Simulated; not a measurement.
# Run report: LuPt₃, single-point calculation

- system: LuPt₃ (4 atoms in the cell)
- method: DFT, PBE, plane waves, PAW, no spin polarisation

The structure was built on a prototype by a generator; it need not be a known phase. Figures and captions count atoms from 1; the log counts them from 0 in places.

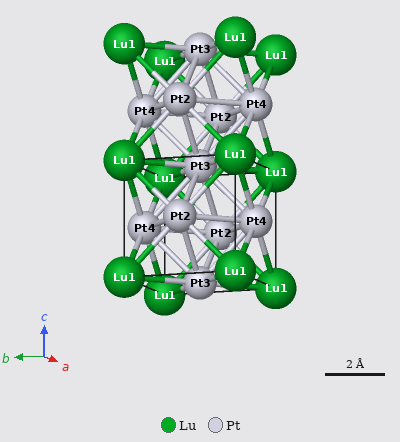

Fig. 1: The structure as given in the input (ball-and-stick view of the cell of the calculation, repeated 1 × 1 × 2, seen at an oblique angle; atoms are numbered from 1 in the order of the input). An atom can appear more than once, as a periodic image. Near neighbours in the periodic cell (some may lie outside the picture): Lu has 12 Pt at 2.85 Å; Pt has 4 Lu at 2.85 Å and 8 Pt at 2.85 Å.

**Input**
```yaml
crystal:
  lattice:
    - [4.0270006643, 0.0, 0.0]
    - [0.0, 4.0270006643, 0.0]
    - [0.0, 0.0, 4.0270006643]
  atoms:
    - { symbol: Lu, position: [0.0, 0.0, 0.0] }
    - { symbol: Pt, position: [0.0, 0.5, 0.5] }
    - { symbol: Pt, position: [0.5, 0.5, 0.0] }
    - { symbol: Pt, position: [0.5, 0.0, 0.5] }
basis:
  ecutwfc: 420
  ecutrho_ratio: 4
kpoints:
  mp_grid: { grid: [10, 10, 10] }
hamiltonian:
  xc: pbe
scf:
  occupations: { method: gaussian, width: 0.05 }
output:
  forces: true
  stress: true
  write_density: true
  write_potential: true
  elf: true
  volumetric_format: npy
```

Machine: 4 threads of Intel Xeon (Granite Rapids), 32 GiB of memory available, shared host.

Launched with:
```bash
dft run input.yaml --threads 4 --pin off --max-ram 9216MiB --backend cpu --events-out ev --progress --plain --runs-dir out
```

**Log**
```
Engine: dft, x86_64-unknown-linux-gnu
Pseudopotentials: kind: paw
Pseudopotential: Lu, paw, valence charge 25, recommended cutoff 420 eV (normal), Lu.paw
Pseudopotential: Pt, paw, valence charge 18, recommended cutoff 420 eV (normal), Pt.paw
Functional definition: PBE
  parameter kappa = 0.804
  parameter beta = 0.06672455060314922
  exchange = pbe_x(kappa = kappa, mu = beta*pi^2/3)
  correlation = pbe_c(beta = beta)
Crystal: 4 atoms, lattice volume = 65.305 Å³
Basis set: ecut = 420 eV, 1309 PW (Γ), exchange–correlation on 54×54×54 points (8 copies of the dense FFT grid, shifted against one another)
Bands: 48, of which v1, the nominal top of the filled ones, is band 40 counted from 1 (39 counted from 0)
Symmetry: 48 space group operations
Space group: Pm-3m (ITA 221), of the structure as read, at distance tolerance 4.0e-5 Å
k-points: 56 of 1000
Non-local potential: Lu, projectors of the file, l = 0: 3, l = 1: 2, l = 2: 2, l = 3: 3
Non-local potential: Pt, projectors of the file, l = 0: 3, l = 1: 2, l = 2: 2, l = 3: 1
PAW form: soft (Blöchl's): semilocal exchange-correlation on the pseudo side does not see the compensation charge
PAW one-centre angular grid: Lu, 590 points (default); XC on 64 Gauss nodes
PAW one-centre angular grid: Pt, 590 points (default); XC on 64 Gauss nodes
Initial density: superposition of atomic densities (neutral atoms: chi_scale 0, normalization atom), corrected by the library's trained network
Initial wavefunctions: pseudopotential atomic-orbital guess
Functional: x = pbe(κ = 0.804, μ = 0.2195149727645171), c = pbe(β = 0.06672455060314922)
SCF iter   1: F=—  HF=-52305.504979 eV  |F-HF|=—  |Δ(HF+E_count)|=         —  Δρ=3.49e-3  dr2=1.02e-2  ethr=1.77e-3  ⟨swp⟩=6.8  Hψ=12080  notcnv=0  defer=5
preconditioner: auto → Kerker (q_TF=auto, 2.816 Å⁻¹)  [metal: Δε(μ)=0.014 eV  Ē_g=10.878 eV  σ=0.050 eV  W_gap=0.16  n_scr=26 (ndim 8)  ℏωp=33.5 eV  f_vac=0.000  D(μ)=2.57/eV (n_scr^D=18)]
SCF iter   2: F=—  HF=-52305.503359 eV  |F-HF|=—  |Δ(HF+E_count)|=   1.62e-3  Δρ=1.75e-3  dr2=2.38e-3  ethr=1.29e-5  ⟨swp⟩=2.8  Hψ=6010  notcnv=0  defer=65
SCF iter   3: F=—  HF=-52305.503367 eV  |F-HF|=—  |Δ(HF+E_count)|=   7.78e-6  Δρ=5.59e-4  dr2=3.44e-4  ethr=3.02e-6  ⟨swp⟩=2.0  Hψ=3798  notcnv=0  defer=65
SCF iter   4: F=—  HF=-52305.503352 eV  |F-HF|=—  |Δ(HF+E_count)|=   1.50e-5  Δρ=4.23e-4  dr2=1.04e-4  ethr=4.36e-7  ⟨swp⟩=3.0  Hψ=5061  notcnv=0  defer=65
SCF iter   5: F=—  HF=-52305.503241 eV  |F-HF|=—  |Δ(HF+E_count)|=   1.11e-4  Δρ=1.66e-4  dr2=1.68e-5  ethr=1.32e-7  ⟨swp⟩=3.0  Hψ=5429  notcnv=0  defer=65
SCF iter   6: F=—  HF=-52305.503266 eV  |F-HF|=—  |Δ(HF+E_count)|=   2.43e-5  Δρ=6.54e-5  dr2=2.76e-6  ethr=2.12e-8  ⟨swp⟩=2.0  Hψ=4392  notcnv=0  defer=65
SCF iter   7: F=-52305.503265 eV  HF=-52305.503265 eV  |F-HF|=4.76e-8  |Δ(HF+E_count)|=   4.60e-7  Δρ=1.20e-5  dr2=8.40e-8  ethr=1.27e-10  ⟨swp⟩=15.6  Hψ=29416  notcnv=0
SCF 1 converged in 7 iterations: F = -52305.503265 eV  dr2 = 8.40e-8
  Residual-converged pass: ⟨swp⟩=1.1  Hψ=2915  notcnv=0  max |occ|·‖R‖ = 7.1e-9 eV (tolerance 1.0e-8 eV)  dr2=8.40e-8  dr2_onsite=6.43e-8  max |Δocc| = 1.7e-11
  greatest PAW one-centre occupation: 1.000 electrons in one spin orbital (limit 2), on the Pt atom at site 3 (counted from 0), in its partial waves of l = 0
SCF converged after 7 iterations
Free energy (F): -52305.503265 eV
Harris-Foulkes:  -52305.503265 eV  (|F-HF|=4.76e-8)
Internal energy: -52305.499951 eV  (E = F + TS)
E sigma→0 (E₀):  -52305.501608 eV
Entropy (-TS):   -0.003314 eV (-0.829 meV/atom)
Fermi energy:    22.051055 eV
--- Per-component energies (eV) ---
  E_band       = -208.886917
  E_kinetic    = 2342.404941
  E_local      = -10240.878222  (includes V_loc(G=0)·N_el)
  E_nonlocal   = 1174.371092
  E_hartree    = 4103.091907
  E_xc         = -1009.140735
  E_vxc        = -1174.293991  (∫ρ·V_xc dr)
  E_paw        = -35737.493696  (= ΣΔE_a)
  E_vpaw       = -516.667509  (= ΣTr[D̂ρ^β])
  E_aug_tail   = 0.000724  (compensation charges beyond the density's cutoff)
  E_ewald      = -12937.855962
  E_smearing   = -0.003314  (= −TS)
  E_closure    = 0.000000  (closes the sum)
  Σ components = -52305.503265   (vs F -52305.503265, Δ=0.00e0)
--- Forces (eV/Å), atoms counted from 1 ---
  atom   1  Lu     0.00000000    -0.00000000     0.00000000
  atom   2  Pt     0.00000000     0.00000000    -0.00000000
  atom   3  Pt     0.00000000    -0.00000000     0.00000000
  atom   4  Pt     0.00000000    -0.00000000    -0.00000000
  max |Σ_I F_I| component: 1.25e-28 eV/Å
--- Stress (GPa, compression-positive) ---
        8.405619      -0.000000       0.000000
       -0.000000       8.405619       0.000000
        0.000000       0.000000       8.405619
  P = ⅓ Tr σ = 8.4056 GPa (84.056 kbar)
--- Band table (eV; the first three rows and the last of 56) ---
  k-point 0: bands = ["-76.0550", "-76.0324", "-76.0324", "-32.7772", "-30.4002", "-30.4002", "-30.4002", "-30.2498", "-30.2498", "-30.2498", "-30.1609", "-30.1609", "-30.1609", "-3.5724", "-3.5724", "-3.5724", "13.1542", "16.0973", "16.1502", "16.1502", "16.5730", "16.5730", "16.5730", "18.4488", "18.4488", "18.4488", "18.4606", "18.4606", "18.4606", "18.4660", "19.4027", "19.4027", "19.4027", "21.0725", "21.0725", "22.0232", "22.5118", "22.5118", "22.5118", "24.8769", "24.8769", "24.8769", "26.4877", "26.4877", "29.4841", "29.4841", "29.4841", "32.7719"]
  k-point 1: bands = ["-76.0545", "-76.0329", "-76.0324", "-32.7778", "-30.3968", "-30.3968", "-30.3941", "-30.2507", "-30.2507", "-30.2500", "-30.1666", "-30.1634", "-30.1634", "-3.5834", "-3.5740", "-3.5740", "13.2921", "16.1690", "16.2187", "16.2527", "16.6143", "16.6527", "16.6527", "18.4389", "18.4389", "18.4446", "18.4608", "18.4613", "18.4613", "18.4658", "19.3380", "19.4583", "19.4583", "20.9788", "21.0862", "21.9207", "22.1090", "22.1090", "22.5122", "23.9815", "25.1091", "25.1091", "26.4470", "26.9241", "29.3496", "29.3496", "29.4421", "31.2852"]
  k-point 2: bands = ["-76.0531", "-76.0343", "-76.0324", "-32.7793", "-30.3875", "-30.3875", "-30.3765", "-30.2535", "-30.2535", "-30.2506", "-30.1831", "-30.1699", "-30.1699", "-3.6118", "-3.5781", "-3.5781", "13.6941", "16.3212", "16.4449", "16.5488", "16.7319", "16.8880", "16.8880", "18.4169", "18.4169", "18.4316", "18.4599", "18.4637", "18.4637", "18.4654", "19.1599", "19.5979", "19.5979", "20.7134", "21.1119", "21.2989", "21.2989", "21.6280", "22.4925", "22.5130", "25.3009", "25.3009", "26.3245", "27.1682", "29.3410", "29.3919", "29.3919", "29.9746"]
  k-point 55: bands = ["-76.0399", "-76.0399", "-76.0399", "-32.7738", "-30.4776", "-30.3725", "-30.3725", "-30.3725", "-30.1772", "-30.1772", "-30.1665", "-30.1665", "-30.1665", "-3.6217", "-3.6217", "-3.6217", "15.7935", "15.7935", "15.7935", "16.3708", "18.4239", "18.4528", "18.4528", "18.4528", "18.4657", "18.4657", "18.4657", "18.5613", "18.5613", "18.5613", "19.3999", "19.3999", "19.3999", "19.9461", "19.9461", "21.8965", "22.0881", "22.0881", "22.0881", "23.0878", "23.0878", "23.0878", "25.0246", "25.0246", "25.0246", "28.8387", "28.8387", "31.9826"]
```

**File rho_z.tsv**
```
# z_ang	rho[e/angstrom^3]
# format = dft-planar-average/11
# lattice	4.027000664	0.000000000	0.000000000
# lattice	0.000000000	4.027000664	0.000000000
# lattice	0.000000000	0.000000000	4.027000664
# sites	4
# site	71	0.000000000	0.000000000	0.000000000
# site	78	0.000000000	2.013500332	2.013500332
# site	78	2.013500332	2.013500332	0.000000000
# site	78	2.013500332	0.000000000	2.013500332
0.000000	2.735432e0
0.149148	2.489073e0
0.298296	1.906525e0
0.447445	1.281307e0
0.596593	8.011784e-1
0.745741	5.122381e-1
0.894889	3.878293e-1
1.044037	3.786895e-1
1.193185	4.666933e-1
1.342334	6.777442e-1
1.491482	1.008862e0
1.640630	1.394557e0
1.789778	1.731782e0
1.938926	1.926917e0
2.088074	1.926917e0
2.237223	1.731782e0
2.386371	1.394557e0
2.535519	1.008862e0
2.684667	6.777442e-1
2.833815	4.666933e-1
2.982963	3.786895e-1
3.132112	3.878293e-1
3.281260	5.122381e-1
3.430408	8.011784e-1
3.579556	1.281307e0
3.728704	1.906525e0
3.877852	2.489073e0
```

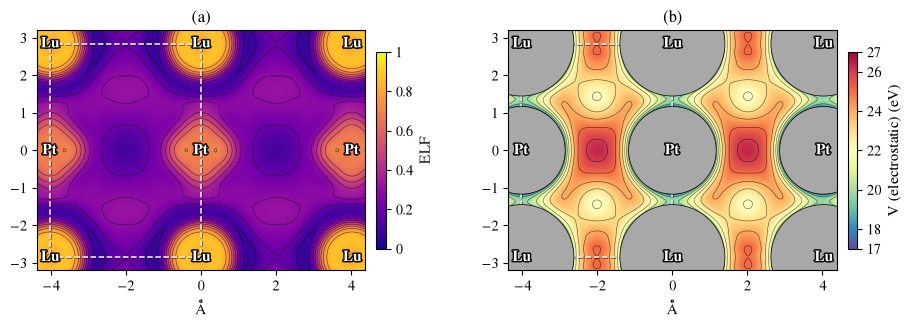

Fig. 2: (a) electron localisation function; (b) electrostatic potential (local pseudopotential plus Hartree) felt by an electron on the (101) plane of the conventional cell. Grey discs, where drawn, cover atomic cores. The strong features right at Lu and Pt lie inside the PAW spheres (semicore, d or f shells) and say nothing about bonding. Outside the cores the potential energy rises away from the atoms and is highest about 2.0 Å from the nearest atoms; outside the discs it spans about 8 eV, and its zero is arbitrary. Core electrons are frozen (PAW), so the fields are smoothed inside the atomic spheres.

**Key numbers**

| quantity | value |
| --- | --- |
| outcome | converged |
| space group (tolerance 0.01 Å) | Pm-3m (221) |
| electrons treated | 79 |
| free energy | −52305.5033 eV |
| Fermi energy | 22.051 eV |
| pressure | 8.41 GPa |
| largest force (length of the vector) | under 0.001 eV/Å |
| wall time | 1.8 s (CPU time 6.6 s) |
| peak memory | 0.53 GiB |

**Notes**

Settings chosen away from the usual ones: kpoints.mp_grid.grid = [10, 10, 10]. Spin–orbit coupling is left out, which matters for Pt. The cell is under a pressure of 8.4 GPa at this level, so it is not at its equilibrium volume.
